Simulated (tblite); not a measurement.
# CH4F2OSi (SMILES O[SiH](F)CF) at GFN1-xTB

What is the energy change on altering one bond length of CH4F2OSi at GFN1-xTB? Input form: a Python script.

The calculation is run with tblite 0.8.0.

30 further runs of the same task are left out: 30 set aside as unsound or not needed.

### 1 Starting point

CH4F2OSi: 9 atoms, total charge 0, spin state singlet. As SMILES, `O[SiH](F)CF`. Geometry: relaxed at GFN2-xTB. This is one conformer, not always the lowest.

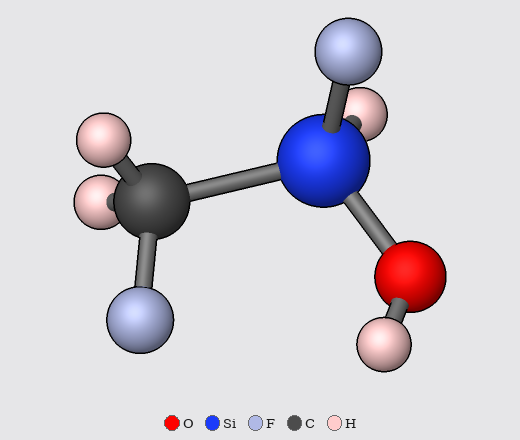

Viewed from a chosen angle; oxygen red, silicon blue, fluorine light blue, carbon dark grey, hydrogen pink.

### 2 Energy and gradient at GFN1-xTB

start.xyz reads:

```xyz
9

O     -0.563750     1.303960     1.168870
Si     0.547090     0.295900     0.598430
F      1.713830     1.144270    -0.117960
C     -0.172770    -0.829300    -0.776860
F     -1.474180    -0.442670    -1.065130
H     -1.348520     1.550410     0.681470
H      1.145190    -0.386610     1.719660
H     -0.228240    -1.881530    -0.493430
H      0.381360    -0.754420    -1.715050
```

run.py reads:

```python
import json
import numpy as np
from tblite.interface import Calculator
from tblite.interface import symbols_to_numbers

symbols = list(map(str, np.loadtxt("start.xyz", skiprows=2, usecols=0, dtype=str, ndmin=1)))
numbers = np.array(symbols_to_numbers(symbols))
positions = np.loadtxt("start.xyz", skiprows=2, usecols=(1, 2, 3), ndmin=2) / 0.52917721

calc = Calculator("GFN1-xTB", numbers, positions, charge=0, uhf=0)
calc.set("accuracy", 0.1)
calc.add("spin-polarization", 1.0)
wfn = calc.singlepoint()

print(f"Energy: {wfn.get('energy') * 627.5095:.8f} kcal/mol")
eps = np.atleast_2d(wfn.get("orbital-energies")) * 27.211386
occ = np.atleast_2d(wfn.get("orbital-occupations"))
filled = occ.sum(axis=0) if eps.shape[0] == 1 else occ[0]
homo = np.nonzero(filled > 0.5)[0].max()
print("  MO   occupation   energy/eV")
for i in range(max(0, homo - 4), min(eps.shape[1], homo + 5)):
    print(f"{i + 1:4d} {filled[i]:10.4f} {eps[0, i]:12.4f}")
mu = wfn.get("dipole") * 2.541746
print(f"dipole: {np.linalg.norm(mu):.4f} D, components " + " ".join(f"{c:.4f}" for c in mu))
q = wfn.get("charges")
g = wfn.get("gradient")
print("atom     charge      dE/dx        dE/dy        dE/dz   (Eh/bohr)")
for i, s in enumerate(symbols):
    print(f"{s:<2}{i + 1:<3} {q[i]:9.4f} {g[i, 0]:12.7f} {g[i, 1]:12.7f} {g[i, 2]:12.7f}")
print(f"gradient norm {np.linalg.norm(g):.6f} Eh/bohr")
out = {k: np.asarray(wfn.get(k)).tolist() for k in ("energy", "gradient", "charges", "dipole", "orbital-energies", "orbital-occupations")}
out.update(symbols=symbols, positions=(positions * 0.529177210903).tolist())
json.dump(out, open("results.json", "w"))
```

Launch:

```console
$ python run.py
```

Log:

```text
------------------------------------------------------------
  cycle        total energy    energy error   density error
------------------------------------------------------------
      1     -21.08490369258  -2.1191470E+01   4.1440407E-01
      2     -21.25732947128  -1.7242578E-01   2.2769571E-01
      3     -21.26037281705  -3.0433458E-03   7.6897164E-02
      4     -21.26100078684  -6.2796978E-04   1.7697371E-02
      5     -21.26200571576  -1.0049289E-03   5.8573478E-03
      6     -21.26212839399  -1.2267823E-04   1.1879014E-03
      7     -21.26213024779  -1.8538039E-06   7.5643021E-04
      8     -21.26213412834  -3.8805440E-06   9.3952950E-05
      9     -21.26213418660  -5.8262508E-08   5.6309984E-06
     10     -21.26213418648   1.1809931E-10   4.8036369E-06
     11     -21.26213418663  -1.4314239E-10   1.5391594E-06
------------------------------------------------------------

 total:                                   0.014 sec
Energy: -13342.19119238 kcal/mol
  MO   occupation   energy/eV
  12     1.0000     -14.4831
  13     1.0000     -14.3017
  14     1.0000     -13.5855
  15     1.0000     -12.9850
  16     1.0000     -11.8220
  17     0.0000      -4.6237
  18     0.0000      -4.0269
  19     0.0000      -3.4724
  20     0.0000      -2.6883
dipole: 1.3265 D, components -0.5653 -1.1704 -0.2647
atom     charge      dE/dx        dE/dy        dE/dz   (Eh/bohr)
O 1     -0.4888    0.0071840    0.0028055    0.0095091
Si2      0.5023   -0.0153315   -0.0047906   -0.0012481
F 3     -0.2482    0.0036286    0.0061695   -0.0049159
C 4      0.1186   -0.0032265   -0.0025684   -0.0046624
F 5     -0.3026    0.0039951   -0.0026713    0.0000034
H 6      0.3863    0.0038226   -0.0058262   -0.0082974
H 7     -0.0316   -0.0000669   -0.0027723    0.0012802
H 8      0.0266    0.0004606    0.0062148    0.0033743
H 9      0.0375   -0.0004660    0.0034391    0.0049567
gradient norm 0.027573 Eh/bohr
```

Run time: 0.4 s. Hardware: 1 thread of Intel Xeon at 2.50GHz (Skylake/Cascade Lake), shared host.

### 3 The distorted shape

geom.xyz reads:

```xyz
9

O     -0.646863     1.292729     1.309588
Si     0.463977     0.284669     0.739148
F      1.630717     1.133039     0.022758
C     -0.255883    -0.840531    -0.636142
F     -1.557293    -0.453901    -0.924412
H     -1.431633     1.539179     0.822188
H      1.062077    -0.397841     1.860378
H     -0.311353    -1.892761    -0.352712
H      0.381360    -0.754420    -1.715050
```

xtb_job.py reads:

```python
# GFN1-xTB energy and gradient
import json
import numpy as np
from tblite.interface import Calculator
from tblite.interface import symbols_to_numbers

symbols = list(map(str, np.loadtxt("geom.xyz", skiprows=2, usecols=0, dtype=str, ndmin=1)))
numbers = np.array(symbols_to_numbers(symbols))
positions = np.loadtxt("geom.xyz", skiprows=2, usecols=(1, 2, 3), ndmin=2) / 0.52917721

xtb = Calculator("GFN1-xTB", numbers, positions, charge=0, uhf=0)
xtb.set("verbosity", 0)
xtb.set("accuracy", 0.1)
xtb.add("spin-polarization", 1.0)
wfn = xtb.singlepoint()

print(f"E(total): {wfn.get('energy') * 27.211386:.8f} eV")
eps = np.atleast_2d(wfn.get("orbital-energies")) * 27.211386
occ = np.atleast_2d(wfn.get("orbital-occupations"))
filled = occ.sum(axis=0) if eps.shape[0] == 1 else occ[0]
homo = np.nonzero(filled > 0.5)[0].max()
print(f"HOMO {eps[0, homo]:.4f} eV")
if homo + 1 < eps.shape[1]:
    print(f"LUMO {eps[0, homo + 1]:.4f} eV, gap {eps[0, homo + 1] - eps[0, homo]:.4f} eV")
mu = wfn.get("dipole") * 2.541746
print(f"|mu|: {np.linalg.norm(mu):.4f} D, components " + " ".join(f"{c:.4f}" for c in mu))
q = wfn.get("charges")
g = wfn.get("gradient")
print("atom     charge      dE/dx        dE/dy        dE/dz   (Eh/bohr)")
for i, s in enumerate(symbols):
    print(f"{s:<2}{i + 1:<3} {q[i]:9.4f} {g[i, 0]:12.7f} {g[i, 1]:12.7f} {g[i, 2]:12.7f}")
print(f"gradient norm {np.linalg.norm(g):.6f} Eh/bohr")
out = {k: np.asarray(wfn.get(k)).tolist() for k in ("energy", "gradient", "charges", "dipole", "orbital-energies", "orbital-occupations")}
out.update(symbols=symbols, positions=(positions * 0.529177210903).tolist())
json.dump(out, open("results.json", "w"))
```

Launch:

```console
$ python xtb_job.py
```

Log:

```text
E(total): -578.29631426 eV
HOMO -11.8531 eV
LUMO -4.6434 eV, gap 7.2098 eV
|mu|: 1.3633 D, components -0.6577 -1.1836 -0.1578
atom     charge      dE/dx        dE/dy        dE/dz   (Eh/bohr)
O 1     -0.4891    0.0073444    0.0029552    0.0097000
Si2      0.5015   -0.0163297   -0.0047500    0.0010829
F 3     -0.2484    0.0035810    0.0060588   -0.0051445
C 4      0.1302   -0.0279464   -0.0082083    0.0433121
F 5     -0.2984   -0.0017907   -0.0011150    0.0008513
H 6      0.3859    0.0037768   -0.0058498   -0.0083073
H 7     -0.0311    0.0002217   -0.0025835    0.0015805
H 8      0.0263   -0.0009045    0.0056479    0.0066952
H 9      0.0232    0.0320474    0.0078448   -0.0497702
gradient norm 0.083801 Eh/bohr
```

Run time: 0.44 s. Hardware: 1 thread of Intel Xeon at 2.50GHz (Skylake/Cascade Lake), shared host.

### 4 Outcome

Level: GFN1-xTB.

```
                                                         quantity         value
                                        first shape: total energy  -21.26213 Eh
                                       first shape: dipole moment        1.33 D
                                         first shape: HOMO energy     -11.82 eV
                                         first shape: LUMO energy      -4.62 eV
                                       first shape: HOMO–LUMO gap       7.20 eV
                            first shape: largest force on an atom    0.828 eV/Å
                                    distorted shape: total energy  -21.25200 Eh
                                   distorted shape: dipole moment        1.36 D
                                     distorted shape: HOMO energy     -11.85 eV
                                     distorted shape: LUMO energy      -4.64 eV
                                   distorted shape: HOMO–LUMO gap       7.21 eV
                        distorted shape: largest force on an atom    3.071 eV/Å
energy change with the C4–H9 bond stretched from 1.092 to 1.256 Å      0.276 eV
```

What this shows: With the C4–H9 bond stretched from 1.092 to 1.256 Å the energy rises by 0.28 eV (6.4 kcal/mol). The first shape isn't relaxed at this level, so the change isn't measured from a minimum. The largest force (first shape) is 0.83 eV/Å: the shape isn't a stationary point for this species at this level. Mulliken charges (distorted shape) run from -0.49 on O1 to +0.50 on Si2.
